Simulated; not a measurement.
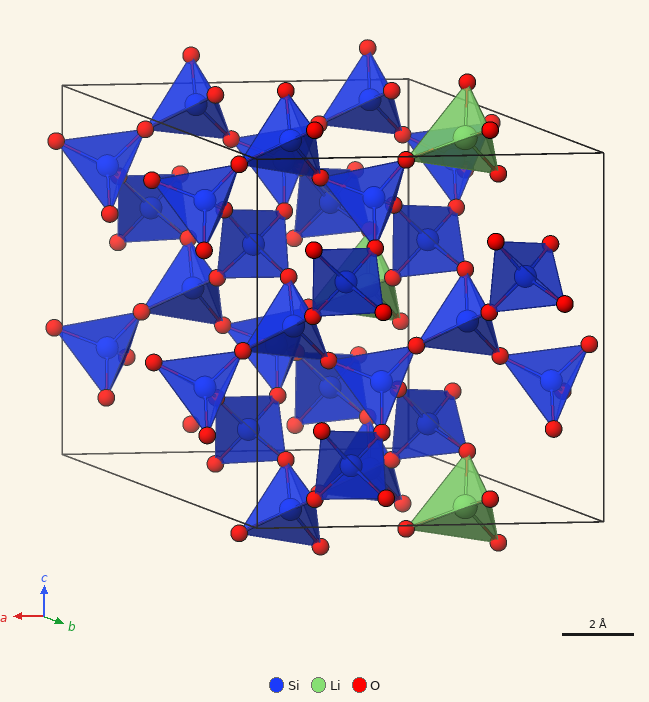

Figure 1. The structure (polyhedral view of the cell of the calculation, seen at an oblique angle; polyhedra are completed across the faces of the cell). An atom can appear more than once, as a periodic image.

# Run report: Li2Si22O48, single-point calculation (part 1 of 2)

- system: Li2Si22O48 (defect cell, 72 atoms in the cell)
- method: DFT, HSE06, PAW, plane waves (unnamed code)

### The program's output
```
Pseudopotentials: kind: paw
Functional definition: HSE06
  parameter a = 0.25
  parameter omega = 0.11/bohr
  exchange = pbe_x - a*pbe_x_sr(omega) + a*exact_x_sr(omega)
  correlation = pbe_c
Crystal: 72 atoms, lattice volume = 924.290 Å³
Basis set: ecut = 420 eV, 18049 PW (Γ), exchange–correlation on 144×144×150 points (8 copies of the dense FFT grid, shifted against one another)
Bands: 263, of which v1, the nominal top of the filled ones, is band 191 counted from 1 (190 counted from 0)
Symmetry: 1 space group operations
k-points: 1
Non-local potential: Si, projectors of the file, l = 0: 2, l = 1: 2, l = 2: 2
Non-local potential: Li, projectors of the file, l = 0: 3, l = 1: 2, l = 2: 1
Non-local potential: O, projectors of the file, l = 0: 2, l = 1: 2, l = 2: 1
PAW form: soft (Blöchl's): semilocal exchange-correlation on the pseudo side does not see the compensation charge
PAW frozen core: Si, regenerated for the run's functional, and the local potential with it (the file was generated under x = pbe(κ = 0.804, μ = 0.2195149727645171), c = pbe(β = 0.06672455060314922))
PAW frozen core: O, regenerated for the run's functional, and the local potential with it (the file was generated under x = pbe(κ = 0.804, μ = 0.2195149727645171), c = pbe(β = 0.06672455060314922))
PAW one-centre angular grid: Si, 110 points (default); XC on 64 Gauss nodes
PAW one-centre angular grid: Li, 110 points (default); XC on 96 Gauss nodes
PAW one-centre angular grid: O, 110 points (default); XC on 96 Gauss nodes
Initial density: superposition of atomic densities (neutral atoms: chi_scale 0, normalization atom), corrected by the library's trained network
Initial wavefunctions: pseudopotential atomic-orbital guess
Functional: x = pbe(κ = 0.804, μ = 0.2195149727645171), c = pbe(β = 0.06672455060314922), warm-up for x = pbe(κ = 0.804, μ = 0.2195149727645171) + 0.25 (exact − pbe) at short range (hse, ω = 0.20786987370883472 Å⁻¹), c = pbe(β = 0.06672455060314922); HSE06 as pw.x's `hse` composes it (authors' and Libxc's form: `xc: wpbeh`)
SCF iter   1: F=—  HF=-41694.210175 eV  |F-HF|=—  |Δ(HF+E_count)|=         —  Δρ=1.77e-2  dr2=3.47e0  ethr=1.77e-3  ⟨swp⟩=15.0  Hψ=1541  notcnv=0
preconditioner: auto → none  [insulator: Δε(μ)=0.078 eV  Ē_g=16.362 eV  σ=0.010 eV  W_gap=0.96  n_scr=212 (ndim 8)  ℏωp=23.7 eV  f_vac=0.119  D(μ)=7.61/eV (n_scr^D=22)]
SCF iter   2: F=—  HF=-41696.842852 eV  |F-HF|=—  |Δ(HF+E_count)|=    2.63e0  Δρ=4.89e-2  dr2=3.50e1  ethr=9.09e-4  ⟨swp⟩=9.0  Hψ=856  notcnv=0  defer=1  recentre
SCF iter   3: F=—  HF=-41694.346250 eV  |F-HF|=—  |Δ(HF+E_count)|=    2.50e0  Δρ=4.21e-2  dr2=2.85e1  ethr=9.09e-4  ⟨swp⟩=7.0  Hψ=773  notcnv=0
SCF iter   4: F=—  HF=-41694.330600 eV  |F-HF|=—  |Δ(HF+E_count)|=   1.57e-2  Δρ=3.62e-2  dr2=2.08e1  ethr=9.09e-4  ⟨swp⟩=5.0  Hψ=604  notcnv=0
SCF iter   5: F=—  HF=-41693.826084 eV  |F-HF|=—  |Δ(HF+E_count)|=   5.05e-1  Δρ=2.53e-2  dr2=8.98e0  ethr=9.09e-4  ⟨swp⟩=3.0  Hψ=533  notcnv=0
SCF iter   6: F=—  HF=-41693.601815 eV  |F-HF|=—  |Δ(HF+E_count)|=   2.24e-1  Δρ=2.14e-2  dr2=7.82e0  ethr=9.09e-4  ⟨swp⟩=2.0  Hψ=526  notcnv=0
SCF iter   7: F=—  HF=-41693.529509 eV  |F-HF|=—  |Δ(HF+E_count)|=   7.23e-2  Δρ=1.19e-2  dr2=1.88e0  ethr=9.09e-4  ⟨swp⟩=2.0  Hψ=526  notcnv=0
SCF iter   8: F=—  HF=-41693.511813 eV  |F-HF|=—  |Δ(HF+E_count)|=   1.77e-2  Δρ=1.44e-2  dr2=3.37e0  ethr=4.92e-4  ⟨swp⟩=3.0  Hψ=529  notcnv=0
SCF iter   9: F=—  HF=-41693.469660 eV  |F-HF|=—  |Δ(HF+E_count)|=   4.22e-2  Δρ=7.07e-3  dr2=4.48e-1  ethr=4.92e-4  ⟨swp⟩=2.0  Hψ=526  notcnv=0
SCF iter  10: F=—  HF=-41693.481778 eV  |F-HF|=—  |Δ(HF+E_count)|=   1.21e-2  Δρ=1.11e-2  dr2=2.04e0  ethr=1.17e-4  ⟨swp⟩=4.0  Hψ=552  notcnv=0  recentre
SCF iter  11: F=—  HF=-41693.453687 eV  |F-HF|=—  |Δ(HF+E_count)|=   2.81e-2  Δρ=5.14e-3  dr2=2.53e-1  ethr=1.17e-4  ⟨swp⟩=4.0  Hψ=543  notcnv=0
SCF iter  12: F=—  HF=-41693.446935 eV  |F-HF|=—  |Δ(HF+E_count)|=   6.75e-3  Δρ=3.99e-3  dr2=1.57e-1  ethr=6.64e-5  ⟨swp⟩=4.0  Hψ=548  notcnv=0
SCF iter  13: F=—  HF=-41693.459085 eV  |F-HF|=—  |Δ(HF+E_count)|=   1.21e-2  Δρ=1.11e-2  dr2=1.88e0  ethr=4.10e-5  ⟨swp⟩=8.0  Hψ=615  notcnv=0  defer=2  recentre
SCF iter  14: F=—  HF=-41693.441899 eV  |F-HF|=—  |Δ(HF+E_count)|=   1.72e-2  Δρ=3.70e-3  dr2=1.65e-1  ethr=4.10e-5  ⟨swp⟩=5.0  Hψ=544  notcnv=0
SCF iter  15: F=—  HF=-41693.438840 eV  |F-HF|=—  |Δ(HF+E_count)|=   3.06e-3  Δρ=1.99e-3  dr2=4.72e-2  ethr=4.10e-5  ⟨swp⟩=4.0  Hψ=539  notcnv=0
SCF iter  16: F=—  HF=-41693.438232 eV  |F-HF|=—  |Δ(HF+E_count)|=   6.09e-4  Δρ=1.54e-3  dr2=2.42e-2  ethr=1.24e-5  ⟨swp⟩=8.0  Hψ=570  notcnv=0  defer=7
SCF iter  17: F=—  HF=-41693.437794 eV  |F-HF|=—  |Δ(HF+E_count)|=   4.38e-4  Δρ=1.60e-3  dr2=3.81e-2  ethr=6.33e-6  ⟨swp⟩=6.0  Hψ=531  notcnv=0  defer=4
SCF iter  18: F=—  HF=-41693.437500 eV  |F-HF|=—  |Δ(HF+E_count)|=   2.93e-4  Δρ=9.57e-4  dr2=1.08e-2  ethr=6.33e-6  ⟨swp⟩=6.0  Hψ=520  notcnv=0  defer=3
SCF iter  19: F=—  HF=-41693.437355 eV  |F-HF|=—  |Δ(HF+E_count)|=   1.46e-4  Δρ=7.05e-4  dr2=5.08e-3  ethr=2.83e-6  ⟨swp⟩=6.0  Hψ=526  notcnv=0  defer=3
SCF iter  20: F=—  HF=-41693.437307 eV  |F-HF|=—  |Δ(HF+E_count)|=   4.79e-5  Δρ=4.91e-4  dr2=2.06e-3  ethr=1.33e-6  ⟨swp⟩=6.0  Hψ=504  notcnv=0  defer=5
Initial density: handed on by an earlier stage of this run
Initial wavefunctions: those handed on with the density
Functional: x = pbe(κ = 0.804, μ = 0.2195149727645171) + 0.25 (exact − pbe) at short range (hse, ω = 0.20786987370883472 Å⁻¹), c = pbe(β = 0.06672455060314922); HSE06 as pw.x's `hse` composes it (authors' and Libxc's form: `xc: wpbeh`)
Exchange kernel: α = 0.2500, screened, ω = 0.2079 Å⁻¹, Wigner–Seitz truncation, v(0) = 895.0449 eV·Å³, q-mesh 1×1×1, nearest image of the exchange supercell L = 9.90 Å, pair-density grid 45×45×54, without the augmentation charges, whose exchange is taken in its separable form (sized by the pseudopotential files, 60×60×75 at the most)
Frozen-core exchange: fock
preconditioner: auto → none  [insulator: Δε(μ)=0.209 eV  Ē_g=18.820 eV  σ=0.010 eV  W_gap=1.00  n_scr=212 (ndim 8)  ℏωp=23.7 eV  f_vac=0.115  D(μ)=0.01/eV (n_scr^D=0)]
hybrid outer 1: dexx = +2.489e-1 eV, tail = 3.25e-1 eV
preconditioner: auto → none  [insulator: Δε(μ)=0.274 eV  Ē_g=18.817 eV  σ=0.010 eV  W_gap=1.00  n_scr=212 (ndim 8)  ℏωp=23.7 eV  f_vac=0.123  D(μ)=0.00/eV (n_scr^D=0)]
hybrid outer 2: dexx = +5.158e-2 eV, tail = 9.21e-2 eV, Δε = 7.41e-2 eV (about 6.58e-2 eV left of the loop's levels), ΔF = 1.61e-1 eV/Å (tail 4.58e-1)
preconditioner: auto → none  [insulator: Δε(μ)=0.298 eV  Ē_g=18.816 eV  σ=0.010 eV  W_gap=1.00  n_scr=212 (ndim 8)  ℏωp=23.7 eV  f_vac=0.124  D(μ)=0.00/eV (n_scr^D=0)]
hybrid outer 3: dexx = +1.100e-1 eV, tail = inf eV, Δε = 7.54e-2 eV (about 3.08e-2 eV left of the loop's levels), ΔF = 2.06e-1 eV/Å (tail inf)
preconditioner: auto → none  [insulator: Δε(μ)=0.332 eV  Ē_g=18.818 eV  σ=0.010 eV  W_gap=1.00  n_scr=212 (ndim 8)  ℏωp=23.7 eV  f_vac=0.124  D(μ)=0.00/eV (n_scr^D=0)]
Mixer restart at iter 11: flushing history
hybrid outer 4: dexx = +2.751e-1 eV, tail = 3.28e-1 eV, Δε = 1.23e-1 eV (about 1.21e0 eV left of the loop's levels), ΔF = 2.93e-1 eV/Å (tail 2.88e0)
preconditioner: auto → none  [insulator: Δε(μ)=0.328 eV  Ē_g=18.820 eV  σ=0.010 eV  W_gap=1.00  n_scr=212 (ndim 8)  ℏωp=23.7 eV  f_vac=0.124  D(μ)=0.00/eV (n_scr^D=0)]
SCF iter  10: F=—  HF=-41694.878000 eV  |F-HF|=—  |Δ(HF+E_count)|=   3.16e-7  Δρ=1.42e-5  dr2=1.38e-6  ethr=3.57e-10  ⟨swp⟩=5.0  Hψ=465  notcnv=0  defer=2
SCF iter  11: F=—  HF=-41694.878000 eV  |F-HF|=—  |Δ(HF+E_count)|=   1.61e-7  Δρ=1.02e-5  dr2=3.62e-7  ethr=2.48e-10  ⟨swp⟩=5.0  Hψ=478  notcnv=0  defer=3
SCF iter  12: F=—  HF=-41694.878000 eV  |F-HF|=—  |Δ(HF+E_count)|=   1.04e-7  Δρ=7.32e-6  dr2=7.80e-7  ethr=7.20e-11  ⟨swp⟩=7.0  Hψ=613  notcnv=0  defer=4
SCF iter  13: F=—  HF=-41694.878000 eV  |F-HF|=—  |Δ(HF+E_count)|=   1.07e-7  Δρ=4.14e-6  dr2=1.95e-7  ethr=7.20e-11  ⟨swp⟩=5.0  Hψ=473  notcnv=0  defer=3
SCF iter  14: F=—  HF=-41694.878000 eV  |F-HF|=—  |Δ(HF+E_count)|=   1.97e-9  Δρ=3.62e-6  dr2=1.60e-7  ethr=3.31e-11  ⟨swp⟩=6.0  Hψ=512  notcnv=0  defer=4
SCF iter  15: F=—  HF=-41694.878000 eV  |F-HF|=—  |Δ(HF+E_count)|=   3.08e-8  Δρ=3.10e-6  dr2=6.91e-8  ethr=2.60e-11  ⟨swp⟩=5.0  Hψ=485  notcnv=0  defer=5
SCF iter  16: F=—  HF=-41694.878000 eV  |F-HF|=—  |Δ(HF+E_count)|=   3.53e-8  Δρ=4.02e-6  dr2=3.01e-7  ethr=1.22e-11  ⟨swp⟩=6.0  Hψ=493  notcnv=0  defer=6  recentre
SCF iter  17: F=—  HF=-41694.878000 eV  |F-HF|=—  |Δ(HF+E_count)|=   3.06e-8  Δρ=2.68e-6  dr2=1.10e-7  ethr=1.22e-11  ⟨swp⟩=7.0  Hψ=516  notcnv=0  defer=3
SCF iter  18: F=—  HF=-41694.878000 eV  |F-HF|=—  |Δ(HF+E_count)|=   1.44e-8  Δρ=1.86e-6  dr2=5.12e-8  ethr=1.22e-11  ⟨swp⟩=4.0  Hψ=463  notcnv=0  defer=3
SCF iter  19: F=—  HF=-41694.878000 eV  |F-HF|=—  |Δ(HF+E_count)|=   7.75e-9  Δρ=1.19e-6  dr2=1.43e-8  ethr=8.81e-12  ⟨swp⟩=5.0  Hψ=473  notcnv=0  defer=4
SCF iter  20: F=—  HF=-41694.878000 eV  |F-HF|=—  |Δ(HF+E_count)|=   3.95e-9  Δρ=9.71e-7  dr2=5.61e-9  ethr=2.60e-12 (applied; sched 2.33e-12)  ⟨swp⟩=6.0  Hψ=486  notcnv=0  defer=4
SCF iter  21: F=—  HF=-41694.878000 eV  |F-HF|=—  |Δ(HF+E_count)|=  7.13e-10  Δρ=9.69e-7  dr2=8.61e-9  ethr=2.51e-12 (applied; sched 1.00e-12)  ⟨swp⟩=8.0  Hψ=461  notcnv=0
SCF iter  22: F=—  HF=-41694.878000 eV  |F-HF|=—  |Δ(HF+E_count)|=   1.52e-9  Δρ=8.33e-7  dr2=4.21e-9  ethr=4.24e-12 (applied; sched 1.00e-12)  ⟨swp⟩=2.0  Hψ=454  notcnv=0
SCF iter  23: F=—  HF=-41694.878000 eV  |F-HF|=—  |Δ(HF+E_count)|=   1.00e-9  Δρ=7.63e-7  dr2=1.07e-8  ethr=2.51e-12 (applied; sched 1.00e-12)  ⟨swp⟩=8.0  Hψ=461  notcnv=0  recentre
SCF iter  24: F=—  HF=-41694.878000 eV  |F-HF|=—  |Δ(HF+E_count)|=   1.59e-9  Δρ=4.76e-7  dr2=3.13e-9  ethr=4.24e-12 (applied; sched 1.00e-12)  ⟨swp⟩=2.0  Hψ=454  notcnv=0
SCF iter  25: F=—  HF=-41694.878000 eV  |F-HF|=—  |Δ(HF+E_count)|=  4.73e-10  Δρ=2.69e-7  dr2=6.19e-10  ethr=4.24e-12 (applied; sched 1.00e-12)  ⟨swp⟩=2.0  Hψ=454  notcnv=0
SCF iter  26: F=-41694.878000 eV  HF=-41694.878000 eV  |F-HF|=1.02e-10  |Δ(HF+E_count)|=  6.55e-11  Δρ=1.89e-7  dr2=2.05e-10  ethr=4.24e-12 (applied; sched 1.00e-12)  ⟨swp⟩=2.0  Hψ=454  notcnv=0
SCF 6 converged in 26 iterations: F = -41694.878000 eV  dr2 = 2.05e-10
  Residual-converged pass: ⟨swp⟩=3.0  Hψ=488  notcnv=0  max |occ|·‖R‖ = 1.8e-7 eV (tolerance 2.7e-7 eV)  dr2=2.06e-10  dr2_onsite=8.77e-12  max |Δocc| = 2.2e-25
  greatest PAW one-centre occupation: 1.000 electrons in one spin orbital (limit 2), on the Li atom at site 22 (counted from 0), in its partial waves of l = 0
hybrid outer 5: dexx = +1.814e-5 eV, tail = 5.90e-8 eV, Δε = 7.17e-4 eV (about 3.08e-5 eV left of the loop's levels), ΔF = 8.95e-3 eV/Å (tail 5.72e-4)
WARN: the filled states extend beyond the cell (their overlap across the Brillouin zone is 0.001, against 0 in a metal and nearly 1 for localised states). With one k-point a hybrid's gap, moments and forces can then be wrong. Use a denser k-mesh, or a larger cell for a defect
NSCF: frozen V_eff on 1 k-points
hybrid SCF converged: 5 outer / 128 inner (+52 warm-up), last move |dexx| = 1.81e-5 eV, tail = 5.90e-8 eV
Free energy (F): -41694.878000 eV
Harris-Foulkes:  -41694.878000 eV  (|F-HF|=1.02e-10)
Internal energy: -41694.878000 eV  (E = F + TS)
E sigma→0 (E₀):  -41694.878000 eV
Entropy (-TS):   -0.000000 eV (-0.000 meV/atom)
Fermi energy:    1.335380 eV
--- Per-component energies (eV) ---
  E_band       = -2609.415398
  E_kinetic    = 9613.812185
  E_local      = -23661.529217  (includes V_loc(G=0)·N_el)
  E_nonlocal   = 2706.075222
  E_hartree    = 8453.693352
  E_xc         = -3860.623476
  E_vxc        = -4473.669164  (∫ρ·V_xc dr)
  E_exx        = -1103.434044  (= α·E_x^exact, valence–valence)
  E_paw        = -18794.130061  (= ΣΔE_a)
  E_vpaw       = -1494.744506  (= ΣTr[D̂ρ^β])
  E_aug_tail   = 0.121658  (compensation charges beyond the density's cutoff)
  E_ewald      = -15046.283385
  E_core_change = -2.580233  (= ΣΔE_core)
  E_smearing   = -0.000000  (= −TS)
  E_closure    = -0.000000  (closes the sum)
  Σ components = -41694.878000   (vs F -41694.878000, Δ=0.00e0)
```

Run time: the HSE06 single point behind this (72 atoms in its input) took 41 s (wall time) on one NVIDIA H100 GPU, with 4 threads of AMD EPYC 7R13. Command: `dft run in.yaml --threads 4 --pin off --max-ram 58900MiB --runs-dir r --events-out ev --progress --plain --backend cuda --devices 0, --max-vram 37GiB`. The host was shared with other jobs. The unnamed code was a development build.
